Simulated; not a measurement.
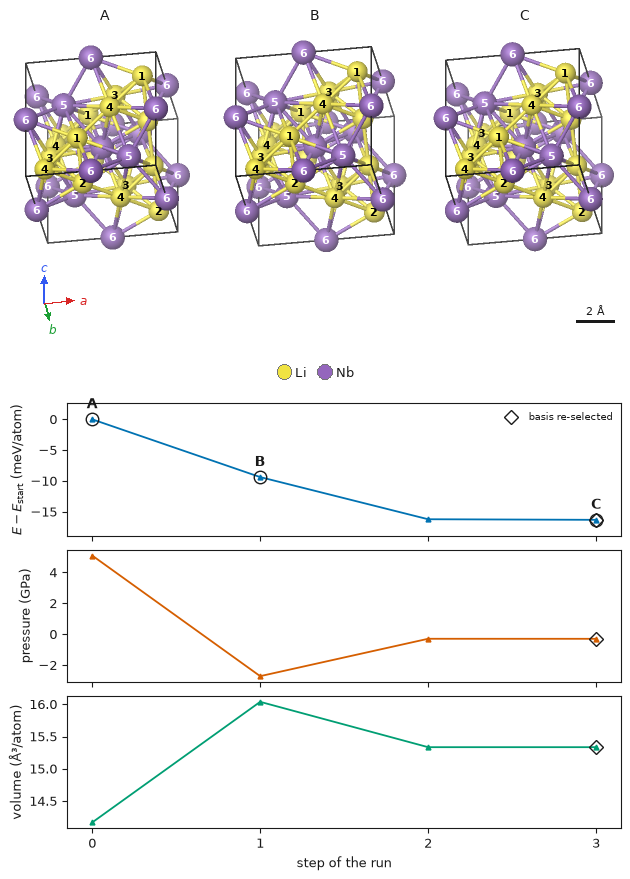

Frames of a relaxation of crystalline Li₂Nb (a generated structure, set up in Fd-3m) (coarse preliminary run), marked on the history of the run. The picture is a ball-and-stick view of the conventional cell (4 times the calculation's cell), seen from a free direction. Lengths and directions refer to the drawn axes.

These are results of DFT PBE, scalar-relativistic, plane waves, PAW, not measurements. Set-up: plane-wave cutoff 420 eV; k-point mesh 4 × 4 × 4; occupations gaussian; smearing width 0.1 eV; no spin polarisation; cell and atoms relaxed; force threshold 0.04 eV/Å; at most 70 steps.

Describe the path.

Over 2 accepted moves (3 points after the start) the energy falls by 16.3 meV per atom. All forces vanish by symmetry, so only the cell relaxes. The pressure goes from 5.09 to −0.29 GPa. At 1 point the geometry stayed and the basis and grid were re-selected for the new cell (energy shift of 0.1 meV per atom at most each time). The atoms keep their places relative to the cell (all moves are under 0.005 Å). The volume changes by +8.2 %, with a = b = c 6.980 → 7.166 Å (+2.7 %). Some distances before and after: Nb5–Nb6 3.022 → 3.103 Å, Li1–Nb5 2.894 → 2.971 Å, Li1–Li2 2.468 → 2.534 Å. The space group stays Fd-3m (No. 227). Energy changes below include the shifts from bases selected anew. From step 0 to 1: volume +13.2 %, energy −9.4 meV per atom. From step 1 to 3: volume −4.4 %, energy −6.9 meV per atom.

```csv
step,"E − E(0), meV/atom","pressure, GPa","volume, Å³/atom",note
0,0.00,5.09,14.169,
1,-9.37,-2.71,16.038,
2,-16.21,-0.29,15.335,
3,-16.30,-0.29,15.335,"same geometry, new basis"
```

The PBE cell relaxation behind this (6 atoms in its input) needed 3.1 s of wall time on one thread of Intel Xeon 6975P-C (Granite Rapids), with a peak memory of 0.41 GiB. Command: `dft run input.yaml --threads 1 --pin off --max-ram 2048MiB --backend cpu --events-out ev --progress --plain --runs-dir out`. The host was shared with other jobs. The program was a development build.
